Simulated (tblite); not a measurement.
**CH6GaN: geometry relaxation (part 1 of 4)**

- system: CH6GaN, SMILES C[NH][GaH2]
- method: GFN2-xTB geometry optimisation, gas phase (tblite 0.8.0)

It belongs to a series of runs on one base structure; here: H on Ga replaced by NHCH3.

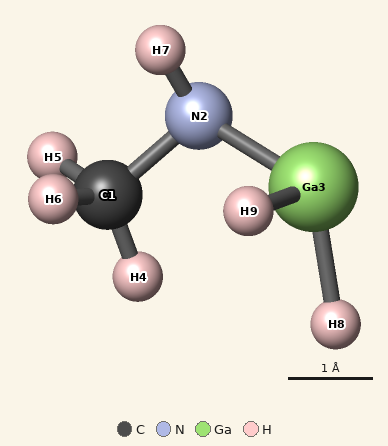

Fig. 1: The input geometry (ball-and-stick view, seen at a tilt; atoms are numbered from 1 in the order of the input). Sticks mark near contacts. Bond lengths as drawn: C–H 1.10 to 1.12 Å, C–N 1.46 Å, Ga–H 1.67 to 1.68 Å, Ga–N 1.85 Å and H–N 1.06 Å.

The input
```
{"job": {"kind": "relax", "xc": "GFN2-xTB", "basis": "xTB"}, "charge": 0, "multiplicity": 1}
C     -0.948500    -0.434400    -0.132000
N     -0.311000     0.858300    -0.384600
Ga     1.527600     0.687000    -0.311100
H     -0.454200    -1.259600    -0.656200
H     -2.013000    -0.361500    -0.466400
H     -1.019600    -0.579200     0.972000
H     -0.720900     1.501200     0.346200
H      2.249000    -0.765800    -0.720500
H      1.704100     0.359900     1.327500
```

The first line tells a small driver script what to run in tblite; the rest is the geometry in Å.

Run on 1 CPU thread, shared host.

Command:
```bash
OMP_NUM_THREADS=1 python <driver script> task.json out
```

The program's output
```
step      E/eV     max force
  0    -251.52267    2.227
  1    -251.67979    1.961
  2    -251.90219    1.567
  3    -252.05922    1.225
  4    -252.17517    1.032
  5    -252.26050    0.856
  6    -252.31061    0.721
  7    -252.33793    0.526
  8    -252.36679    0.695
  9    -252.38692    0.606
 10    -252.41027    0.447
 11    -252.43388    0.490
 12    -252.45846    0.490
 13    -252.48255    0.636
 14    -252.50540    0.519
 15    -252.52314    0.469
 16    -252.53804    0.487
 17    -252.55056    0.293
 18    -252.55687    0.224
 19    -252.56001    0.193
 20    -252.56303    0.162
 21    -252.56626    0.318
 22    -252.56897    0.300
 23    -252.57270    0.166
 24    -252.57725    0.143
 25    -252.58136    0.189
 26    -252.58799    0.268
 27    -252.59578    0.304
 28    -252.60274    0.267
 29    -252.60927    0.209
 30    -252.61606    0.205
 31    -252.62202    0.201
 32    -252.62728    0.213
 33    -252.63240    0.203
 34    -252.63869    0.182
 35    -252.64558    0.181
 36    -252.65282    0.285
 37    -252.66080    0.321
 38    -252.66954    0.281
 39    -252.67844    0.338
 40    -252.68243    0.427
 41    -252.68890    0.557
 42    -252.70413    0.183
 43    -252.71103    0.140
 44    -252.71639    0.401
 45    -252.72335    0.184
 46    -252.72582    0.159
 47    -252.73005    0.209
 48    -252.73349    0.185
 49    -252.73691    0.165
 50    -252.73943    0.146
 51    -252.74089    0.131
 52    -252.74323    0.115
 53    -252.74607    0.109
 54    -252.74795    0.097
 55    -252.74909    0.123
 56    -252.75026    0.139
 57    -252.75258    0.139
 58    -252.75703    0.211
 59    -252.76343    0.259
 60    -252.76961    0.228
 61    -252.77759    0.280
 62    -252.78434    0.307
 63    -252.79060    0.226
 64    -252.79367    0.245
 65    -252.79639    0.120
 66    -252.79762    0.088
 67    -252.79884    0.096
 68    -252.80104    0.095
 69    -252.80232    0.070
 70    -252.80359    0.095
 71    -252.80467    0.116
 72    -252.80562    0.085
 73    -252.80605    0.057
 74    -252.80624    0.045
 75    -252.80646    0.037
 76    -252.80665    0.035
 77    -252.80677    0.020
 78    -252.80683    0.017
 79    -252.80687    0.015
 80    -252.80690    0.013
 81    -252.80692    0.013
 82    -252.80695    0.013
 83    -252.80699    0.022
 84    -252.80708    0.041
 85    -252.80724    0.061
 86    -252.80747    0.068
 87    -252.80767    0.051
 88    -252.80778    0.021
 89    -252.80780    0.009
```

Trajectory as extended XYZ (Å, eV, eV/Å), 85 of the 90 frames kept, from step=0 to step=89
```
9
Properties=species:S:1:pos:R:3:forces:R:3 step=0 energy=-251.52267
C    -0.9485   -0.4344   -0.1320   -1.1340   0.2430   0.6940
N    -0.3110    0.8583   -0.3846   -1.0040   1.1260   0.0970
Ga    1.5276    0.6870   -0.3111    0.2600  -1.7070   1.4070
H    -0.4542   -1.2596   -0.6562   -0.0440   0.2100   0.3030
H    -2.0130   -0.3615   -0.4664    0.5810  -0.1660  -0.0950
H    -1.0196   -0.5792    0.9720    0.3240  -0.5930  -0.6260
H    -0.7209    1.5012    0.3462    0.6310  -0.4480  -1.0880
H     2.2490   -0.7658   -0.7205   -0.0390   0.6350  -0.7680
H     1.7041    0.3599    1.3275    0.4270   0.7000   0.0770
9
Properties=species:S:1:pos:R:3:forces:R:3 step=1 energy=-251.67979
C    -0.9647   -0.4309   -0.1221   -0.2940   0.2250   0.1180
N    -0.3253    0.8744   -0.3833   -0.3640   0.1490  -0.5220
Ga    1.5313    0.6626   -0.2910   -0.0880  -1.5040   1.2550
H    -0.4548   -1.2566   -0.6519   -0.1620   0.3900   0.3830
H    -2.0047   -0.3639   -0.4678    0.0950  -0.1230  -0.1580
H    -1.0150   -0.5876    0.9631    0.2170  -0.5460  -0.1720
H    -0.7119    1.4948    0.3307    0.1830   0.2180  -0.3150
H     2.2485   -0.7567   -0.7315   -0.0210   0.5640  -0.7200
H     1.7102    0.3699    1.3286    0.4350   0.6270   0.1310
9
Properties=species:S:1:pos:R:3:forces:R:3 step=2 energy=-251.90219
C    -0.9888   -0.4203   -0.1094    0.7550   0.1820  -0.5340
N    -0.3501    0.8935   -0.3995    0.5900  -0.9890  -1.0620
Ga    1.5316    0.5908   -0.2313   -0.6890  -0.8990   0.7400
H    -0.4608   -1.2409   -0.6353   -0.1740   0.3570   0.2540
H    -1.9942   -0.3701   -0.4743   -0.7080  -0.0640  -0.2480
H    -1.0037   -0.6134    0.9494    0.0430  -0.3650   0.4860
H    -0.6978    1.4965    0.3064   -0.3230   1.0130   0.6030
H     2.2473   -0.7298   -0.7652    0.0620   0.3260  -0.6080
H     1.7302    0.3997    1.3340    0.4450   0.4390   0.3700
9
Properties=species:S:1:pos:R:3:forces:R:3 step=3 energy=-252.05922
C    -0.9996   -0.4084   -0.1052    0.8250   0.0440  -0.6420
N    -0.3627    0.8971   -0.4273    0.8120  -0.8340  -0.3830
Ga    1.5208    0.5166   -0.1700   -1.0440  -0.3290   0.1430
H    -0.4676   -1.2238   -0.6186   -0.0590   0.1130  -0.0160
H    -1.9965   -0.3765   -0.4837   -0.8700  -0.0470  -0.1620
H    -0.9932   -0.6406    0.9449   -0.0720  -0.1130   0.5980
H    -0.6895    1.5121    0.2930   -0.2080   0.7890   0.2940
H     2.2475   -0.7024   -0.8036    0.1550   0.0890  -0.5240
H     1.7543    0.4318    1.3453    0.4600   0.2890   0.6920
9
Properties=species:S:1:pos:R:3:forces:R:3 step=4 energy=-252.17517
C    -1.0004   -0.3983   -0.1093    0.1750  -0.1110  -0.2810
N    -0.3630    0.8942   -0.4486    0.7760  -0.4100   0.3220
Ga    1.4938    0.4492   -0.1174   -1.0060  -0.0020  -0.2310
H    -0.4730   -1.2098   -0.6066    0.1150  -0.2060  -0.3250
H    -2.0105   -0.3830   -0.4934   -0.4580  -0.0300   0.0680
H    -0.9855   -0.6646    0.9485   -0.1570   0.1680   0.2380
H    -0.6817    1.5325    0.2785   -0.0560   0.3960  -0.1790
H     2.2509   -0.6781   -0.8455    0.1600   0.0010  -0.4050
H     1.7830    0.4640    1.3687    0.4510   0.1950   0.7930
9
Properties=species:S:1:pos:R:3:forces:R:3 step=5 energy=-252.26050
C    -1.0029   -0.3925   -0.1148   -0.2400  -0.2940   0.0210
N    -0.3504    0.8874   -0.4574    0.4310  -0.0480   0.7380
Ga    1.4543    0.3928   -0.0781   -0.5090   0.0860  -0.2120
H    -0.4746   -1.2033   -0.6038    0.1350  -0.3390  -0.4580
H    -2.0272   -0.3890   -0.4991   -0.0660   0.0200   0.2190
H    -0.9820   -0.6807    0.9529   -0.2250   0.3450  -0.0970
H    -0.6753    1.5544    0.2602    0.0460   0.0610  -0.5190
H     2.2563   -0.6576   -0.8876    0.0570   0.0580  -0.2190
H     1.8153    0.4945    1.4024    0.3710   0.1110   0.5260
9
Properties=species:S:1:pos:R:3:forces:R:3 step=6 energy=-252.31061
C    -1.0075   -0.3942   -0.1191   -0.3330  -0.3210   0.1510
N    -0.3336    0.8797   -0.4518   -0.0070   0.0650   0.7180
Ga    1.4184    0.3539   -0.0529    0.1680   0.0710  -0.0080
H    -0.4738   -1.2042   -0.6099    0.0430  -0.3000  -0.4210
H    -2.0407   -0.3926   -0.4991    0.1600   0.0610   0.2520
H    -0.9840   -0.6857    0.9546   -0.2610   0.3490  -0.2500
H    -0.6709    1.5725    0.2393    0.0400  -0.0850  -0.5690
H     2.2607   -0.6414   -0.9210   -0.0690   0.1410  -0.0450
H     1.8449    0.5180    1.4346    0.2580   0.0210   0.1710
9
Properties=species:S:1:pos:R:3:forces:R:3 step=7 energy=-252.33793
C    -1.0112   -0.4011   -0.1206   -0.2240  -0.2230   0.1250
N    -0.3243    0.8736   -0.4384   -0.1700  -0.0330   0.4390
Ga    1.4065    0.3429   -0.0453    0.5020   0.0410   0.1510
H    -0.4731   -1.2100   -0.6202   -0.0660  -0.1790  -0.2910
H    -2.0455   -0.3926   -0.4947    0.1660   0.0640   0.1910
H    -0.9904   -0.6804    0.9530   -0.2490   0.2210  -0.2080
H    -0.6705    1.5805    0.2242   -0.0510  -0.0390  -0.4160
H     2.2613   -0.6335   -0.9338   -0.1150   0.1680   0.0120
H     1.8607    0.5265    1.4505    0.2060  -0.0190  -0.0030
9
Properties=species:S:1:pos:R:3:forces:R:3 step=8 energy=-252.36679
C    -1.0165   -0.4128   -0.1211   -0.0130  -0.0500   0.0110
N    -0.3169    0.8636   -0.4170   -0.1130  -0.2230   0.0180
Ga    1.4065    0.3371   -0.0374    0.6340   0.0470   0.2810
H    -0.4742   -1.2195   -0.6370   -0.2020  -0.0020  -0.0790
H    -2.0480   -0.3907   -0.4861    0.0440   0.0510   0.0560
H    -1.0029   -0.6695    0.9487   -0.2070  -0.0160  -0.0280
H    -0.6733    1.5889    0.2036   -0.2070   0.0750  -0.1630
H     2.2593   -0.6235   -0.9441   -0.1170   0.1620   0.0290
H     1.8797    0.5324    1.4652    0.1800  -0.0450  -0.1240
9
Properties=species:S:1:pos:R:3:forces:R:3 step=10 energy=-252.41027
C    -1.0272   -0.4326   -0.1224    0.1400   0.1640  -0.0640
N    -0.3040    0.8340   -0.3821    0.2720  -0.1080  -0.2340
Ga    1.4359    0.3235   -0.0005    0.2600   0.2000   0.2210
H    -0.4903   -1.2336   -0.6670   -0.2940   0.1390   0.2080
H    -2.0542   -0.3854   -0.4715   -0.1870   0.0590  -0.1810
H    -1.0357   -0.6590    0.9430   -0.1090  -0.3700   0.2260
H    -0.6905    1.6084    0.1542   -0.2460  -0.1090  -0.0790
H     2.2503   -0.5939   -0.9667   -0.0410   0.0910   0.0340
H     1.9292    0.5446    1.4879    0.2060  -0.0660  -0.1310
9
Properties=species:S:1:pos:R:3:forces:R:3 step=11 energy=-252.43388
C    -1.0331   -0.4405   -0.1232    0.0470   0.2300   0.0150
N    -0.2906    0.8154   -0.3652    0.3580   0.0770  -0.1550
Ga    1.4613    0.3165    0.0315   -0.0500   0.2670   0.0530
H    -0.5081   -1.2386   -0.6802   -0.2500   0.1090   0.2800
H    -2.0616   -0.3809   -0.4670   -0.1710   0.0990  -0.2470
H    -1.0586   -0.6632    0.9437   -0.0520  -0.4490   0.1890
H    -0.7062    1.6165    0.1177   -0.1300  -0.3300  -0.1440
H     2.2435   -0.5713   -0.9819    0.0030   0.0610   0.0580
H     1.9671    0.5521    1.4994    0.2440  -0.0640  -0.0480
9
Properties=species:S:1:pos:R:3:forces:R:3 step=12 energy=-252.45846
C    -1.0393   -0.4434   -0.1224   -0.0920   0.2200   0.1130
N    -0.2727    0.7994   -0.3516    0.2780   0.1690  -0.0110
Ga    1.4894    0.3157    0.0645   -0.3440   0.2770  -0.1780
H    -0.5314   -1.2414   -0.6871   -0.1560   0.0240   0.2820
H    -2.0706   -0.3740   -0.4675   -0.0560   0.1660  -0.2420
H    -1.0826   -0.6766    0.9470    0.0000  -0.4050   0.0420
H    -0.7244    1.6163    0.0785    0.0340  -0.4550  -0.1800
H     2.2362   -0.5475   -0.9943    0.0400   0.0470   0.0890
H     2.0090    0.5575    1.5077    0.2950  -0.0430   0.0870
9
Properties=species:S:1:pos:R:3:forces:R:3 step=13 energy=-252.48255
C    -1.0448   -0.4401   -0.1194   -0.1970   0.0990   0.1600
N    -0.2550    0.7894   -0.3442    0.0770   0.0970   0.1140
Ga    1.5102    0.3238    0.0864   -0.4900   0.2280  -0.3350
H    -0.5544   -1.2418   -0.6849   -0.0460  -0.0780   0.2150
H    -2.0777   -0.3646   -0.4735    0.0910   0.2360  -0.1680
H    -1.1014   -0.6967    0.9509    0.0270  -0.2460  -0.1270
H    -0.7397    1.6060    0.0468    0.1490  -0.3650  -0.1540
H     2.2305   -0.5285   -0.9992    0.0650   0.0450   0.1040
H     2.0459    0.5586    1.5120    0.3250  -0.0150   0.1900
9
Properties=species:S:1:pos:R:3:forces:R:3 step=14 energy=-252.50540
C    -1.0510   -0.4347   -0.1146   -0.2190  -0.0950   0.1220
N    -0.2387    0.7811   -0.3388   -0.2130  -0.0130   0.1900
Ga    1.5195    0.3383    0.0964   -0.3990   0.1460  -0.2980
H    -0.5753   -1.2428   -0.6771    0.0350  -0.1560   0.1280
H    -2.0823   -0.3514   -0.4829    0.1990   0.2830  -0.0700
H    -1.1164   -0.7193    0.9528    0.0240  -0.0530  -0.2270
H    -0.7508    1.5903    0.0207    0.2020  -0.1600  -0.1040
H     2.2269   -0.5130   -0.9987    0.0770   0.0470   0.0990
H     2.0817    0.5575    1.5171    0.2920   0.0000   0.1610
9
Properties=species:S:1:pos:R:3:forces:R:3 step=15 energy=-252.52314
C    -1.0580   -0.4334   -0.1101   -0.1690  -0.2120   0.0360
N    -0.2283    0.7713   -0.3307   -0.4260  -0.0720   0.1830
Ga    1.5210    0.3553    0.0982   -0.1690   0.0590  -0.1210
H    -0.5920   -1.2471   -0.6695    0.0700  -0.1930   0.0600
H    -2.0834   -0.3349   -0.4912    0.2090   0.2750  -0.0110
H    -1.1293   -0.7372    0.9513    0.0000   0.0620  -0.2070
H    -0.7578    1.5764   -0.0012    0.1910   0.0250  -0.0480
H     2.2253   -0.5000   -0.9956    0.0830   0.0490   0.0780
H     2.1160    0.5556    1.5237    0.2120   0.0060   0.0310
9
Properties=species:S:1:pos:R:3:forces:R:3 step=16 energy=-252.53804
C    -1.0666   -0.4380   -0.1068   -0.0890  -0.2150  -0.0520
N    -0.2241    0.7578   -0.3175   -0.4660  -0.0660   0.1250
Ga    1.5223    0.3719    0.1007    0.0320  -0.0140   0.0530
H    -0.6073   -1.2558   -0.6644    0.0730  -0.1960   0.0170
H    -2.0825   -0.3148   -0.4977    0.1310   0.2140  -0.0030
H    -1.1443   -0.7509    0.9472   -0.0350   0.0830  -0.0990
H    -0.7631    1.5668   -0.0252    0.1480   0.1280   0.0070
H     2.2247   -0.4854   -0.9930    0.0870   0.0500   0.0570
H     2.1544    0.5544    1.5314    0.1200   0.0150  -0.1070
9
Properties=species:S:1:pos:R:3:forces:R:3 step=17 energy=-252.55056
C    -1.0768   -0.4474   -0.1052   -0.0200  -0.1310  -0.1010
N    -0.2262    0.7417   -0.3002   -0.2880  -0.0130   0.0540
Ga    1.5261    0.3853    0.1083    0.1080  -0.0550   0.1490
H    -0.6218   -1.2685   -0.6619    0.0500  -0.1650  -0.0040
H    -2.0809   -0.2920   -0.5030    0.0070   0.1070  -0.0310
H    -1.1621   -0.7621    0.9422   -0.0770   0.0410   0.0340
H    -0.7670    1.5619   -0.0520    0.0930   0.1380   0.0600
H     2.2252   -0.4680   -0.9921    0.0890   0.0500   0.0460
H     2.1972    0.5550    1.5387    0.0380   0.0260  -0.2060
9
Properties=species:S:1:pos:R:3:forces:R:3 step=18 energy=-252.55687
C    -1.0841   -0.4557   -0.1061    0.0030  -0.0410  -0.0720
N    -0.2312    0.7315   -0.2876   -0.0410   0.0230   0.0110
Ga    1.5299    0.3895    0.1183    0.0530  -0.0570   0.1270
H    -0.6301   -1.2794   -0.6617    0.0170  -0.1110  -0.0010
H    -2.0806   -0.2770   -0.5063   -0.0710   0.0170  -0.0610
H    -1.1751   -0.7680    0.9396   -0.1030  -0.0020   0.0740
H    -0.7679    1.5625   -0.0694    0.0520   0.0870   0.0910
H     2.2269   -0.4549   -0.9930    0.0850   0.0520   0.0530
H     2.2257    0.5575    1.5410    0.0030   0.0320  -0.2220
9
Properties=species:S:1:pos:R:3:forces:R:3 step=19 energy=-252.56001
C    -1.0880   -0.4603   -0.1075    0.0030   0.0130  -0.0240
N    -0.2347    0.7277   -0.2816    0.1130   0.0000  -0.0040
Ga    1.5318    0.3884    0.1260   -0.0140  -0.0480   0.0600
H    -0.6331   -1.2863   -0.6617   -0.0110  -0.0540   0.0130
H    -2.0816   -0.2702   -0.5088   -0.0830  -0.0350  -0.0710
H    -1.1826   -0.7707    0.9393   -0.1110  -0.0150   0.0450
H    -0.7666    1.5648   -0.0761    0.0210   0.0500   0.1070
H     2.2294   -0.4475   -0.9933    0.0780   0.0530   0.0630
H     2.2391    0.5601    1.5384    0.0040   0.0370  -0.1890
9
Properties=species:S:1:pos:R:3:forces:R:3 step=20 energy=-252.56303
C    -1.0918   -0.4638   -0.1089   -0.0010   0.0490   0.0130
N    -0.2360    0.7249   -0.2766    0.1620  -0.0120   0.0010
Ga    1.5327    0.3856    0.1342   -0.0630  -0.0420  -0.0290
H    -0.6358   -1.2934   -0.6611   -0.0440   0.0180   0.0350
H    -2.0838   -0.2652   -0.5126   -0.0520  -0.0760  -0.0650
H    -1.1912   -0.7735    0.9396   -0.1120  -0.0080  -0.0090
H    -0.7645    1.5678   -0.0794    0.0240  -0.0220   0.1080
H     2.2334   -0.4400   -0.9924    0.0680   0.0500   0.0690
H     2.2505    0.5635    1.5320    0.0190   0.0440  -0.1250
9
Properties=species:S:1:pos:R:3:forces:R:3 step=21 energy=-252.56626
C    -1.0946   -0.4654   -0.1105   -0.0210   0.0720   0.0470
N    -0.2386    0.7258   -0.2749    0.2670  -0.1730  -0.0140
Ga    1.5304    0.3830    0.1371   -0.1020  -0.0380  -0.1170
H    -0.6360   -1.2998   -0.6571   -0.0660   0.0920   0.0400
H    -2.0854   -0.2627   -0.5190   -0.0080  -0.1120  -0.0460
H    -1.1987   -0.7752    0.9398   -0.1140   0.0220  -0.0660
H    -0.7585    1.5695   -0.0722   -0.0680   0.0420   0.1300
H     2.2409   -0.4354   -0.9860    0.0600   0.0340   0.0440
H     2.2542    0.5662    1.5175    0.0530   0.0620  -0.0190
9
Properties=species:S:1:pos:R:3:forces:R:3 step=22 energy=-252.56897
C    -1.1022   -0.4684   -0.1115   -0.0140   0.0590   0.0430
N    -0.2322    0.7181   -0.2662   -0.0720   0.0460   0.0530
Ga    1.5291    0.3765    0.1490   -0.0290  -0.0420  -0.2010
H    -0.6438   -1.3095   -0.6537   -0.1010   0.1740   0.0650
H    -2.0907   -0.2578   -0.5287    0.0840  -0.1250  -0.0200
H    -1.2188   -0.7810    0.9390   -0.1020   0.0630  -0.1260
H    -0.7554    1.5736   -0.0741    0.1180  -0.2660   0.0710
H     2.2508   -0.4198   -0.9821    0.0460   0.0150   0.0340
H     2.2767    0.5745    1.5030    0.0690   0.0760   0.0810
9
Properties=species:S:1:pos:R:3:forces:R:3 step=23 energy=-252.57270
C    -1.1019   -0.4660   -0.1115   -0.0320   0.0360   0.0310
N    -0.2336    0.7205   -0.2690   -0.0240  -0.0770   0.0300
Ga    1.5246    0.3762    0.1413    0.0160  -0.0360  -0.1580
H    -0.6424   -1.3080   -0.6487   -0.0730   0.1460   0.0290
H    -2.0895   -0.2612   -0.5328    0.0680  -0.1040  -0.0170
H    -1.2204   -0.7795    0.9377   -0.1040   0.0810  -0.0940
H    -0.7502    1.5710   -0.0607    0.0200  -0.1220   0.0870
H     2.2563   -0.4222   -0.9750    0.0510  -0.0090  -0.0180
H     2.2706    0.5753    1.4934    0.0770   0.0860   0.1080
9
Properties=species:S:1:pos:R:3:forces:R:3 step=24 energy=-252.57725
C    -1.1041   -0.4633   -0.1110   -0.0520  -0.0010   0.0000
N    -0.2330    0.7185   -0.2687   -0.0650  -0.0920   0.0140
Ga    1.5209    0.3747    0.1326    0.1140  -0.0150  -0.0460
H    -0.6455   -1.3052   -0.6422   -0.0130   0.0590  -0.0270
H    -2.0883   -0.2655   -0.5399    0.0210  -0.0530  -0.0280
H    -1.2300   -0.7780    0.9343   -0.1030   0.0890  -0.0090
H    -0.7446    1.5659   -0.0464   -0.0220  -0.0300   0.0930
H     2.2653   -0.4209   -0.9675    0.0650  -0.0490  -0.0900
H     2.2730    0.5799    1.4836    0.0550   0.0910   0.0950
9
Properties=species:S:1:pos:R:3:forces:R:3 step=25 energy=-252.58136
C    -1.1098   -0.4627   -0.1110   -0.0610  -0.0300  -0.0200
N    -0.2323    0.7124   -0.2636   -0.0950  -0.0510   0.0070
Ga    1.5210    0.3708    0.1289    0.1660   0.0190   0.0370
H    -0.6521   -1.3049   -0.6369    0.0350  -0.0170  -0.0590
H    -2.0887   -0.2686   -0.5493   -0.0330   0.0010  -0.0540
H    -1.2486   -0.7764    0.9306   -0.0930   0.0800   0.0620
H    -0.7391    1.5608   -0.0351   -0.0240  -0.0100   0.0920
H     2.2772   -0.4145   -0.9623    0.0760  -0.0870  -0.1500
H     2.2859    0.5890    1.4736    0.0310   0.0940   0.0850
9
Properties=species:S:1:pos:R:3:forces:R:3 step=26 energy=-252.58799
C    -1.1232   -0.4644   -0.1116   -0.0700  -0.0540  -0.0310
N    -0.2316    0.6984   -0.2497   -0.0880   0.0050   0.0010
Ga    1.5260    0.3631    0.1288    0.1890   0.0780   0.1240
H    -0.6662   -1.3079   -0.6301    0.0870  -0.1080  -0.0700
H    -2.0917   -0.2712   -0.5680   -0.0950   0.0770  -0.0970
H    -1.2891   -0.7736    0.9249   -0.0670   0.0540   0.1290
H    -0.7298    1.5519   -0.0197   -0.0170  -0.0110   0.0950
H     2.3004   -0.3994   -0.9580    0.0780  -0.1340  -0.2180
H     2.3189    0.6091    1.4582   -0.0180   0.0930   0.0660
```

The GFN2-xTB geometry optimisation behind this (9 atoms in its input) needed 0.55 s on one thread of Intel Xeon at 2.7 GHz, with a peak memory of 0.18 GiB. The machine was shared with other jobs.
